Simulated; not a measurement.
**MnZnW3: a trial structure relaxed**

Where does MnZnW3 go from the start given, cubic perovskite type (Pm-3m, No. 221)?

Method: DFT PBE, scalar-relativistic, plane waves, PAW.

## (1) The system as given

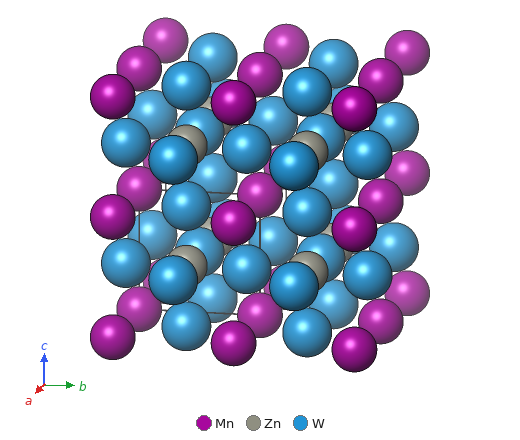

Start, viewed slightly off an axis; manganese purple, zinc grey, tungsten blue. 2×2×2 cells are drawn. Atoms on the faces are drawn again on the opposite ones.

Structure file:

```
CELL_PARAMETERS angstrom
4.14523 0.00000 0.00000
0.00000 4.14523 0.00000
0.00000 0.00000 4.14523
ATOMIC_POSITIONS crystal
Mn 0.00000 0.00000 0.00000
Zn 0.50000 0.50000 0.50000
W 0.00000 0.50000 0.50000
W 0.50000 0.00000 0.50000
W 0.50000 0.50000 0.00000
```

## (2) A first look at the start

Contents of input.yaml:

```yaml
crystal:
  lattice:
    - [4.1452318933, 0.0, 0.0]
    - [0.0, 4.1452318933, 0.0]
    - [0.0, 0.0, 4.1452318933]
  atoms:
    - { symbol: Mn, position: [0.0, 0.0, 0.0], spin: 4.0 }
    - { symbol: Zn, position: [0.5, 0.5, 0.5] }
    - { symbol: W, position: [0.0, 0.5, 0.5] }
    - { symbol: W, position: [0.5, 0.0, 0.5] }
    - { symbol: W, position: [0.5, 0.5, 0.0] }
basis:
  ecutwfc: 420
kpoints:
  mp_grid: { grid: [4, 4, 4] }
hamiltonian:
  xc: pbe
scf:
  occupations: { method: gaussian, width: 0.1 }
  lower_state_search: "off"
output:
  forces: true
  stress: true
  eigenvalues: true
  populations: true
magnetization:
  spin_polarized: true
```

Launch:

```
$ dft run input.yaml --threads 1 --pin off --max-ram 2560MiB --backend cpu --events-out ev --progress --plain --runs-dir out
```

Log:

```text
[... 47 lines left out ...]
SCF 1 converged in 14 iterations: F = -38358.257418 eV  dr2 = 1.35e-8
SCF converged after 14 iterations
Magnetization: 2.6751 μB (35.8375 up, 33.1625 down)
Absolute magnetization: 3.5174 μB (∫|ρ↑−ρ↓|, with the PAW one-centre terms)
Spin contamination: 0.4082 ħ² per cell (⟨S²⟩ above its minimum at these occupations)
Per-site moments (μB) at R_I (Å): [(3.0128910196645493, 1.2090876523040623), (-0.014672984120111553, 0.8549540779931252), (-0.04812162605318722, 0.8549540779931252), (-0.04812162605318723, 0.8549540779931252), (-0.04812162605318721, 0.8549540779931252)]
Free energy (F): -38358.257418 eV
Harris-Foulkes:  -38358.257418 eV  (|F-HF|=1.52e-8)
Internal energy: -38358.242904 eV  (E = F + TS)
E sigma→0 (E₀):  -38358.250161 eV
Entropy (-TS):   -0.014513 eV (-2.903 meV/atom)
Fermi energy:    20.231802 eV
--- Per-component energies (eV) ---
  E_band       = -357.111618
  E_kinetic    = 1811.973393
  E_local      = -5572.444712  (includes V_loc(G=0)·N_el)
  E_nonlocal   = 860.328558
  E_hartree    = 2260.990024
  E_xc         = -1062.683495
  E_vxc        = -928.010171  (∫ρ·V_xc dr)
  E_paw        = -28806.150198  (= ΣΔE_a)
  E_vpaw       = -1050.943393  (= ΣTr[D̂ρ^β])
  E_aug_tail   = -0.000517  (compensation charges beyond the density's cutoff)
  E_ewald      = -7850.255957
  E_smearing   = -0.014513  (= −TS)
  E_closure    = -0.000000  (closes the sum)
  Σ components = -38358.257418   (vs F -38358.257418, Δ=0.00e0)
--- Forces (eV/Å), atoms counted from 1 ---
  atom   1  Mn    -0.00000000     0.00000000     0.00000000
  atom   2  Zn     0.00000000     0.00000000    -0.00000000
  atom   3  W      0.00000000     0.00000000     0.00000000
  atom   4  W     -0.00000000    -0.00000000     0.00000000
  atom   5  W      0.00000000     0.00000000     0.00000000
  max |Σ_I F_I| component: 1.16e-28 eV/Å
--- Stress (GPa, compression-positive) ---
       73.946958       0.000000       0.000000
       -0.000000      73.946958       0.000000
        0.000000       0.000000      73.946958
  P = ⅓ Tr σ = 73.9470 GPa (739.470 kbar)
--- Band table (eV; the first three rows and the last of 20) ---
  k-point 0 ↑: bands = ["-60.2879", "-53.4998", "-53.4195", "-53.4195", "-29.0088", "-29.0088", "-29.0088", "-18.3544", "-18.3544", "-18.3544", "-17.5890", "-17.5890", "-17.5890", "-17.5378", "-17.5378", "-17.5378", "9.1610", "9.1610", "9.4200", "9.4200", "9.4200", "9.6186", "13.7720", "15.7790", "15.7790", "16.9228", "16.9228", "16.9228", "19.1770", "19.1770", "19.1770", "19.9842", "19.9842", "21.2307", "21.2307", "21.2307", "22.4406", "22.4406", "22.4406", "23.9224", "23.9224", "24.6973", "24.7469", "24.7469"]
  k-point 1 ↑: bands = ["-60.2879", "-53.4891", "-53.4282", "-53.4194", "-29.0088", "-29.0086", "-29.0086", "-18.3394", "-18.3219", "-18.3219", "-17.6206", "-17.6116", "-17.6116", "-17.5940", "-17.5543", "-17.5543", "9.1668", "9.3379", "9.4376", "9.6393", "9.6393", "10.5894", "14.3343", "15.8642", "16.3181", "17.0773", "17.0773", "17.1534", "18.8286", "18.9268", "19.2057", "19.2057", "19.6035", "19.6035", "19.9664", "20.1179", "21.6331", "22.2298", "22.2309", "22.2309", "23.2863", "24.0169", "24.7502", "25.7596"]
  k-point 2 ↑: bands = ["-60.2879", "-53.4731", "-53.4421", "-53.4193", "-29.0089", "-29.0085", "-29.0085", "-18.3194", "-18.2855", "-18.2855", "-17.7076", "-17.6476", "-17.6476", "-17.5989", "-17.5612", "-17.5612", "9.1725", "9.4216", "9.4553", "9.8783", "9.8783", "12.4580", "14.5297", "15.9257", "17.0172", "17.3822", "17.3822", "17.4800", "17.5735", "18.2790", "18.4227", "18.4227", "18.7195", "19.2651", "19.2651", "20.1648", "20.6169", "21.5348", "21.5669", "21.5669", "22.0625", "23.9471", "24.7534", "27.1844"]
  k-point 9 ↓: bands = ["-57.0933", "-53.4810", "-53.4810", "-53.4810", "-25.8769", "-25.8769", "-25.8769", "-18.9033", "-18.0735", "-18.0735", "-17.9767", "-17.9767", "-17.9767", "-17.4375", "-17.4375", "-17.4375", "10.2617", "10.2617", "10.2617", "10.6013", "10.6013", "13.7514", "13.7514", "13.7514", "15.4515", "17.5476", "18.7744", "18.7744", "18.7744", "19.0339", "19.0339", "19.0339", "20.3913", "20.3913", "20.3913", "20.5928", "20.5928", "22.6432", "22.6432", "22.6432", "23.6479", "23.6479", "24.2455", "24.2455"]
--- Löwdin populations: 5 sites ---
  site symbol       q [e]    m [muB]
     0     Mn     14.5206     3.1047
     1     Zn     10.6480    -0.0256
     2      W     14.3206    -0.1273
     3      W     14.3206    -0.1273
     4      W     14.3206    -0.1273
  spilling = 0.012604 (of n_electrons = 69.000000)
```

It took 7.5 s on 1 thread of Arm Neoverse V2, shared host; peak memory 0.38 GiB.

Site by site:

| atom | moment in the atom's sphere (μB) | Löwdin electrons |
| --- | --- | --- |
| Mn1 | 3.01 | 14.52 |
| Zn2 | -0.01 | 10.65 |
| W3 | -0.05 | 14.32 |
| W4 | -0.05 | 14.32 |
| W5 | -0.05 | 14.32 |

The Löwdin counts miss 0.87 of the 69 electrons, which the atomic orbitals do not span, so they are no charges.

Read-out: pressure 73.9 GPa, largest force 0.00 eV/Å, gap on this mesh none (metal). Stress or forces are large, so a loose relaxation on a coarse mesh comes first.

## (3) A loose first relaxation

Changes to input.yaml since step 2:

```diff
@@ -6,3 +6,3 @@
   atoms:
-    - { symbol: Mn, position: [0.0, 0.0, 0.0], spin: 4.0 }
+    - { symbol: Mn, position: [0.0, 0.0, 0.0], spin: 3.31 }
     - { symbol: Zn, position: [0.5, 0.5, 0.5] }
@@ -27 +27,6 @@
   spin_polarized: true
+relax:
+  adjacent_minimum: "off"
+  f_tol: 0.04
+  max_steps: 70
+  cell: { stress_tol: 0.4 }
```

Launch:

```
$ dft run input.yaml --threads 1 --pin off --max-ram 2560MiB --backend cpu --events-out ev --progress --plain --runs-dir out
```

Log:

```text
Warning: RAYON_NUM_THREADS=1 ignored (pool sized by the plan → 1); use --threads N
Engine: dft, aarch64-unknown-linux-gnu
Pseudopotentials: kind: paw
Pseudopotential: Mn, paw, valence charge 15, recommended cutoff 420 eV (normal), Mn.paw
Pseudopotential: Zn, paw, valence charge 12, recommended cutoff 420 eV (normal), Zn.paw
Pseudopotential: W, paw, valence charge 14, recommended cutoff 420 eV (normal), W.paw
Functional definition: PBE
  parameter kappa = 0.804
  parameter beta = 0.06672455060314922
  exchange = pbe_x(kappa = kappa, mu = beta*pi^2/3)
  correlation = pbe_c(beta = beta)
Crystal: 5 atoms, lattice volume = 71.227 Å³
Basis set: ecut = 420 eV, 1357 PW (Γ), exchange–correlation on 60×60×60 points (8 copies of the dense FFT grid, shifted against one another)
Bands: 44, of which v1, the nominal top of the filled ones, is band 35 counted from 1 (34 counted from 0)
Symmetry: 48 space group operations
Space group: Pm-3m (ITA 221), of the structure as read, at distance tolerance 4.1e-5 Å
Magnetic group: BNS 221.92 (UNI 1594), of the structure as read, at distance tolerance 4.1e-5 Å
k-points: 10 of 64
Non-local potential: Mn, projectors of the file, l = 0: 3, l = 1: 2, l = 2: 3, l = 3: 1
Non-local potential: Zn, projectors of the file, l = 0: 2, l = 1: 2, l = 2: 3, l = 3: 1
Non-local potential: W, projectors of the file, l = 0: 3, l = 1: 2, l = 2: 2, l = 3: 1
PAW form: soft (Blöchl's): semilocal exchange-correlation on the pseudo side does not see the compensation charge
PAW one-centre angular grid: Mn, 590 points (default); XC on 64 Gauss nodes
PAW one-centre angular grid: Zn, 590 points (default); XC on 64 Gauss nodes
PAW one-centre angular grid: W, 590 points (default); XC on 64 Gauss nodes
Initial density: superposition of atomic densities (chi_scale 0.1, normalization cell, long waves kept (reshape's long-wave potential 0.00 eV rms))
Starting moments: Σ|m| = 3.31 μB on 1 of 5 sites
Initial wavefunctions: pseudopotential atomic-orbital guess
Functional: x = pbe(κ = 0.804, μ = 0.2195149727645171), c = pbe(β = 0.06672455060314922)
SCF iter   1: F=—  HF=-38361.534621 eV  |F-HF|=—  |Δ(HF+E_count)|=         —  Δρ=1.43e-1 (↑6.74e-2 ↓1.43e-1)  dr2=4.20e1  dr2_m=1.35e0  M=1.852 μB ∫|m|=2.287 μB  β_m=0.30  ethr=3.10e-3  ⟨swp⟩=5.4  Hψ=3046  notcnv=0
preconditioner: auto → Kerker (q_TF=auto, 2.714 Å⁻¹)  [metal: Δε(μ)=0.028 eV  Ē_g=7.295 eV  σ=0.100 eV  W_gap=0.16  n_scr=26 (ndim 8)  ℏωp=26.8 eV  f_vac=0.000  D(μ)=3.83/eV (n_scr^D=32)]
spin=Collinear: Kerker preconditioning applied to the charge; magnetization (m = ρ↑ − ρ↓) channel mixes plain (no charge-response kernel on spin).
SCF iter   2: F=—  HF=-38360.446721 eV  |F-HF|=—  |Δ(HF+E_count)|=    1.09e0  Δρ=1.26e-1 (↑1.26e-1 ↓5.58e-2)  dr2=2.32e1  dr2_m=8.76e-1  M=2.407 μB ∫|m|=2.814 μB  β_m=0.30  ethr=3.10e-3  ⟨swp⟩=3.8  Hψ=2058  notcnv=0  defer=38
SCF iter   3: F=—  HF=-38358.710066 eV  |F-HF|=—  |Δ(HF+E_count)|=    1.74e0  Δρ=2.58e-2 (↑2.58e-2 ↓2.28e-2)  dr2=1.45e0  dr2_m=3.63e-2  M=2.648 μB ∫|m|=3.319 μB  β_m=0.30  ethr=3.10e-3  ⟨swp⟩=3.0  Hψ=1917  notcnv=0  defer=37
SCF iter   4: F=—  HF=-38358.278987 eV  |F-HF|=—  |Δ(HF+E_count)|=   4.31e-1  Δρ=1.80e-2 (↑1.80e-2 ↓1.27e-2)  dr2=5.49e-1  dr2_m=1.86e-2  M=2.658 μB ∫|m|=3.446 μB  β_m=0.30  ethr=2.11e-3  ⟨swp⟩=2.9  Hψ=1775  notcnv=0  defer=38
SCF iter   5: F=—  HF=-38358.241499 eV  |F-HF|=—  |Δ(HF+E_count)|=   3.75e-2  Δρ=7.48e-3 (↑5.51e-3 ↓7.48e-3)  dr2=1.12e-1  dr2_m=7.81e-3  M=2.692 μB ∫|m|=3.490 μB  β_m=0.30  ethr=7.96e-4  ⟨swp⟩=2.5  Hψ=1206  notcnv=0  defer=43
Mixer restart at iter 5: flushing history
spin-set hold released at iteration 5 (the charge has settled, or the pull on large starting moments outlasts its swing): the magnetisation degrees of freedom join the quasi-Newton model from the next iteration; the mixer history was flushed
SCF iter   6: F=—  HF=-38358.247895 eV  |F-HF|=—  |Δ(HF+E_count)|=   6.40e-3  Δρ=5.65e-3 (↑5.65e-3 ↓3.77e-3)  dr2=2.96e-2  dr2_m=5.65e-3  M=2.676 μB ∫|m|=3.487 μB  β_m=0.30  ethr=1.62e-4  ⟨swp⟩=2.0  Hψ=1086  notcnv=0  defer=43
SCF iter   7: F=—  HF=-38358.250240 eV  |F-HF|=—  |Δ(HF+E_count)|=   2.34e-3  Δρ=3.74e-3 (↑2.81e-3 ↓3.74e-3)  dr2=1.93e-2  dr2_m=3.07e-3  M=2.682 μB ∫|m|=3.500 μB  β_m=0.21  ethr=4.29e-5  ⟨swp⟩=2.0  Hψ=1123  notcnv=0  defer=43
SCF iter   8: F=—  HF=-38358.254695 eV  |F-HF|=—  |Δ(HF+E_count)|=   4.45e-3  Δρ=1.92e-3 (↑1.74e-3 ↓1.92e-3)  dr2=3.11e-3  dr2_m=1.21e-3  M=2.676 μB ∫|m|=3.505 μB  β_m=0.50  ethr=2.79e-5  ⟨swp⟩=1.1  Hψ=843  notcnv=0  defer=43
SCF iter   9: F=—  HF=-38358.257469 eV  |F-HF|=—  |Δ(HF+E_count)|=   2.77e-3  Δρ=2.90e-4 (↑2.66e-4 ↓2.90e-4)  dr2=1.52e-4  dr2_m=1.99e-5  M=2.674 μB ∫|m|=3.515 μB  β_m=0.61  ethr=4.51e-6  ⟨swp⟩=2.0  Hψ=1504  notcnv=0  defer=43
SCF iter  10: F=—  HF=-38358.257482 eV  |F-HF|=—  |Δ(HF+E_count)|=   1.33e-5  Δρ=1.62e-4 (↑1.62e-4 ↓1.55e-4)  dr2=4.54e-5  dr2_m=8.37e-7  M=2.675 μB ∫|m|=3.515 μB  β_m=0.71  ethr=2.20e-7  ⟨swp⟩=2.0  Hψ=1321  notcnv=0  defer=43
SCF iter  11: F=—  HF=-38358.257422 eV  |F-HF|=—  |Δ(HF+E_count)|=   6.04e-5  Δρ=8.20e-5 (↑8.20e-5 ↓6.05e-5)  dr2=1.84e-5  dr2_m=4.03e-7  M=2.675 μB ∫|m|=3.515 μB  β_m=0.68  ethr=6.58e-8  ⟨swp⟩=2.0  Hψ=1144  notcnv=0  defer=43
SCF iter  12: F=—  HF=-38358.257417 eV  |F-HF|=—  |Δ(HF+E_count)|=   4.44e-6  Δρ=2.35e-5 (↑1.39e-5 ↓2.35e-5)  dr2=7.07e-7  dr2_m=7.91e-8  M=2.675 μB ∫|m|=3.515 μB  β_m=0.84  ethr=2.67e-8  ⟨swp⟩=2.0  Hψ=1184  notcnv=0  defer=43
SCF iter  13: F=-38358.257418 eV  HF=-38358.257418 eV  |F-HF|=3.11e-8  |Δ(HF+E_count)|=   1.81e-7  Δρ=8.09e-6 (↑4.82e-6 ↓8.09e-6)  dr2=7.69e-8  dr2_m=1.08e-8  M=2.675 μB ∫|m|=3.514 μB  ethr=1.45e-10  ⟨swp⟩=8.8  Hψ=3717  notcnv=0
SCF 1 converged in 13 iterations: F = -38358.257418 eV  dr2 = 7.69e-8
relax step   1: F+E_penalty+E_count = -38358.25741754 eV  Δ(F+E_penalty+E_count) = +0.000e0 eV  max|allowed force component| = 4.439e-29 eV/Å  Δτ_max = 0.0000 Å  P = +73.948 GPa  Ω = 71.227 Å³  (13 SCF iters, dr2 threshold 1.00e-7 eV, accepted)
[... from here on, the SCF cycles and remarks between the steps are left out ...]
relax step   2: F+E_penalty+E_count = -38361.45317087 eV  Δ(F+E_penalty+E_count) = -3.196e0 eV  max|allowed force component| = 1.180e-28 eV/Å  Δτ_max = 0.0000 Å  P = +25.343 GPa  Ω = 82.160 Å³  energy of the carried Pulay correction = -1.040e-2 eV  (10 SCF iters, dr2 threshold 5.00e-7 eV, accepted)
relax step   3: F+E_penalty+E_count = -38362.13567567 eV  Δ(F+E_penalty+E_count) = -6.825e-1 eV  max|allowed force component| = 7.994e-30 eV/Å  Δτ_max = 0.0000 Å  P = +6.860 GPa  Ω = 89.289 Å³  energy of the carried Pulay correction = -1.643e-2 eV  (11 SCF iters, dr2 threshold 5.00e-7 eV, accepted)
relax step   4: F+E_penalty+E_count = -38362.20293252 eV  Δ(F+E_penalty+E_count) = -6.726e-2 eV  max|allowed force component| = 1.115e-29 eV/Å  Δτ_max = 0.0000 Å  P = -1.378 GPa  Ω = 93.680 Å³  energy of the carried Pulay correction = -1.989e-2 eV  (9 SCF iters, dr2 threshold 5.00e-7 eV, accepted)
relax step   5: F+E_penalty+E_count = -38362.20706878 eV  Δ(F+E_penalty+E_count) = -4.136e-3 eV  max|allowed force component| = 3.587e-29 eV/Å  Δτ_max = 0.0000 Å  P = +0.018 GPa  Ω = 92.861 Å³  energy of the carried Pulay correction = -1.926e-2 eV  (6 SCF iters, dr2 threshold 5.00e-7 eV, accepted)
relax step   6: F+E_penalty+E_count = -38362.24142599 eV  Δ(F+E_penalty+E_count) = -3.436e-2 eV  max|allowed force component| = 8.393e-29 eV/Å  Δτ_max = 0.0000 Å  P = +0.456 GPa  Ω = 92.861 Å³  stress off target by 4.56e-1 GPa  SCF on the basis re-selected at this cell (its energy is not comparable with the rows above)  (8 SCF iters)
relax step   7: F+E_penalty+E_count = -38362.24167438 eV  Δ(F+E_penalty+E_count) = -2.484e-4 eV  max|allowed force component| = 2.356e-29 eV/Å  Δτ_max = 0.0000 Å  P = +0.015 GPa  Ω = 93.126 Å³  energy of the carried Pulay correction = -1.413e-4 eV  (5 SCF iters, dr2 threshold 5.00e-7 eV, accepted)
relax step   8: F+E_penalty+E_count = -38362.24176641 eV  Δ(F+E_penalty+E_count) = -9.203e-5 eV  max|allowed force component| = 1.662e-29 eV/Å  Δτ_max = 0.0000 Å  P = +0.015 GPa  Ω = 93.126 Å³  stress off target by 1.52e-2 GPa  SCF on the basis re-selected at this cell (its energy is not comparable with the rows above)  (6 SCF iters)
basis re-selected at this cell: Δ(F+E_penalty+E_count) = -9.203e-5 eV, ΔP = +0.000 GPa vs the last step (what re-selecting the basis moved, of the pressure what is left beyond the Pulay correction that the steps carried, after the strain that the cell walked since its last selection, with what the two solves' SCF thresholds leave and, on support functions, any second-order correction that the steps lacked; it is no measure of the basis error at this ecutwfc). This SCF's stress stands 1.52e-2 GPa from its target on what of the cell is left free (relax.cell.stress_tol is 4.00e-1 GPa) and its largest allowed force component is 1.66e-29 eV/Å (relax.f_tol is 4.00e-2 eV/Å): within both
SCF converged after 6 iterations
Magnetization: 3.3078 μB (36.1539 up, 32.8461 down)
Absolute magnetization: 4.7664 μB (∫|ρ↑−ρ↓|, with the PAW one-centre terms)
Spin contamination: 0.7838 ħ² per cell (⟨S²⟩ above its minimum at these occupations)
Per-site moments (μB) at R_I (Å): [(3.9711353657787987, 1.3221049312253854), (-0.016454947633404653, 0.934869362309644), (-0.11311122864315691, 0.934869362309644), (-0.11311122864315691, 0.934869362309644), (-0.11311122864315792, 0.934869362309644)]
Free energy (F): -38362.241766 eV
Harris-Foulkes:  -38362.241766 eV  (|F-HF|=3.57e-10)
Internal energy: -38362.226055 eV  (E = F + TS)
E sigma→0 (E₀):  -38362.233911 eV
Entropy (-TS):   -0.015712 eV (-3.142 meV/atom)
Fermi energy:    14.751184 eV
--- Per-component energies (eV) ---
  E_band       = -715.753009
  E_kinetic    = 1767.443944
  E_local      = -6530.593994  (includes V_loc(G=0)·N_el)
  E_nonlocal   = 857.295476
  E_hartree    = 2574.157857
  E_xc         = -1044.843535
  E_vxc        = -904.432005  (∫ρ·V_xc dr)
  E_paw        = -28806.491508  (= ΣΔE_a)
  E_vpaw       = -1053.781152  (= ΣTr[D̂ρ^β])
  E_aug_tail   = -0.000480  (compensation charges beyond the density's cutoff)
  E_ewald      = -7179.193815
  E_smearing   = -0.015712  (= −TS)
  E_closure    = -0.000000  (closes the sum)
  Σ components = -38362.241766   (vs F -38362.241766, Δ=0.00e0)
--- Forces (eV/Å), atoms counted from 1 ---
  atom   1  Mn     0.00000000     0.00000000     0.00000000
  atom   2  Zn    -0.00000000     0.00000000    -0.00000000
  atom   3  W     -0.00000000     0.00000000     0.00000000
  atom   4  W     -0.00000000    -0.00000000    -0.00000000
  atom   5  W     -0.00000000    -0.00000000    -0.00000000
  max |Σ_I F_I| component: 6.73e-29 eV/Å
--- Stress (GPa, compression-positive) ---
        0.015235      -0.000000       0.000000
       -0.000000       0.015235      -0.000000
        0.000000      -0.000000       0.015235
  P = ⅓ Tr σ = 0.0152 GPa (0.152 kbar)
--- Band table (eV; the first three rows and the last of 20) ---
  k-point 0 ↑: bands = ["-66.4673", "-59.3583", "-59.3365", "-59.3365", "-35.1798", "-35.1798", "-35.1798", "-23.7249", "-23.7249", "-23.7249", "-23.4684", "-23.4684", "-23.4684", "-23.4362", "-23.4362", "-23.4362", "5.6163", "5.6644", "5.6644", "6.0209", "6.0209", "6.0209", "9.6543", "11.2073", "11.2073", "11.8807", "11.8807", "11.8807", "13.5314", "13.5314", "13.5314", "13.8926", "13.8926", "15.0983", "15.0983", "15.0983", "16.0905", "16.0905", "16.0905", "17.1419", "17.1419", "17.7213", "17.8615", "17.8615"]
[... 3 lines left out ...]
--- Relaxed structure (6 steps of the walk, 6 accepted, 2 SCFs on fresh bases) ---
  F+E_penalty+E_count = -38362.24176641 eV   max|allowed force component| = 1.662e-29 eV/Å   (the final SCF, on the basis selected at the relaxed cell)
  cell:  # Å, volume = 93.1260 Å³
    - [4.532699938471001, 5.175936725540695e-34, -1.5407439555097887e-33]
    - [2.571918946567121e-33, 4.532699938471001, -2.0543252740130515e-33]
    - [5.135813185032629e-34, -2.0543252740130515e-33, 4.532699938471001]
  atoms:
    - { symbol: Mn, position: [1.7882773026146e-35, 1.1615332953762654e-36, -1.9358888256068623e-37] }
    - { symbol: Zn, position: [0.5, 0.5, 0.5] }
    - { symbol: W, position: [-8.977684428687824e-36, 0.5, 0.5] }
    - { symbol: W, position: [0.5, -5.3236942690653305e-37, 0.5] }
    - { symbol: W, position: [0.5, 0.5, -6.775610889236507e-37] }
--- Löwdin populations: 5 sites ---
  site symbol       q [e]    m [muB]
     0     Mn     14.3428     4.0593
     1     Zn     10.8362    -0.0145
     2      W     14.2382    -0.2393
     3      W     14.2382    -0.2393
     4      W     14.2382    -0.2393
  spilling = 0.016036 (of n_electrons = 69.000000)
```

It took 47 s on 1 thread of Arm Neoverse V2, shared host; peak memory 0.42 GiB.

Relaxation path:

```
step  energy from step 1 (eV/cell)  largest force component (eV/Å)  pressure (GPa)  volume (Å³)
   1                        0.0000                          0.0000           73.95        71.23
   2                       -3.1958                          0.0000           25.34        82.16
   3                       -3.8783                          0.0000            6.86        89.29
   4                       -3.9455                          0.0000           -1.38        93.68
   5                       -3.9497                          0.0000            0.02        92.86
   6                       -3.9840                          0.0000            0.46        92.86
   7                       -3.9843                          0.0000            0.01        93.13
   8                       -3.9843                          0.0000            0.02        93.13
```

Step 1 is the start. Steps 6, 8 each repeat the geometry before them on a plane-wave basis chosen anew, so the energy can jump there without any move.

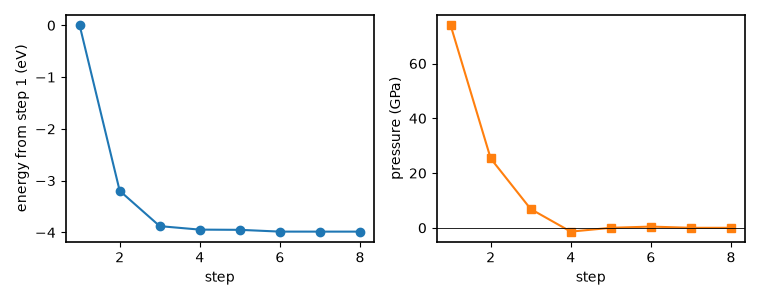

Energy and pressure along the relaxation.

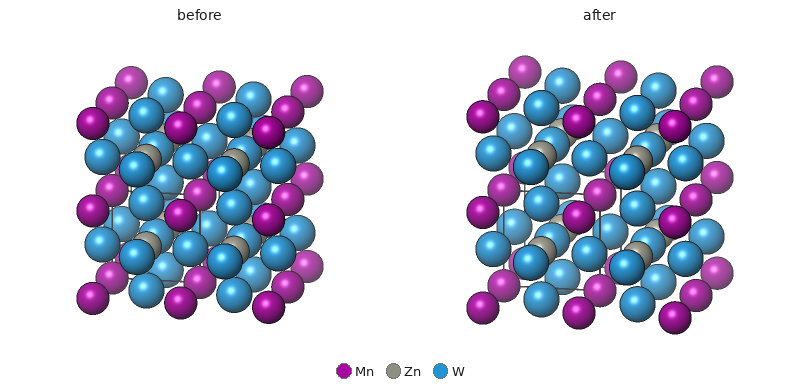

Before and after, at one scale.

|  | before | after | change |
| --- | --- | --- | --- |
| a (Å) | 4.145 | 4.533 | +9.3 % |
| b (Å) | 4.145 | 4.533 | +9.3 % |
| c (Å) | 4.145 | 4.533 | +9.3 % |
| volume (Å³/atom) | 14.25 | 18.63 | +30.7 % |
| shortest distance (Å) | 2.073 | 2.266 | +9.3 % |
| space group (0.01 Å) | Pm-3m | Pm-3m | same |

The run keeps the 48 symmetry operations of the start, so it could not have lowered the symmetry.

Per atom:

| atom | moment in the atom's sphere (μB) | Löwdin electrons |
| --- | --- | --- |
| Mn1 | 3.97 | 14.34 |
| Zn2 | -0.02 | 10.84 |
| W3 | -0.11 | 14.24 |
| W4 | -0.11 | 14.24 |
| W5 | -0.11 | 14.24 |

The Löwdin counts miss 1.11 of the 69 electrons, which the atomic orbitals do not span, so they are no charges.

(Part 1 of 2 ends here.)
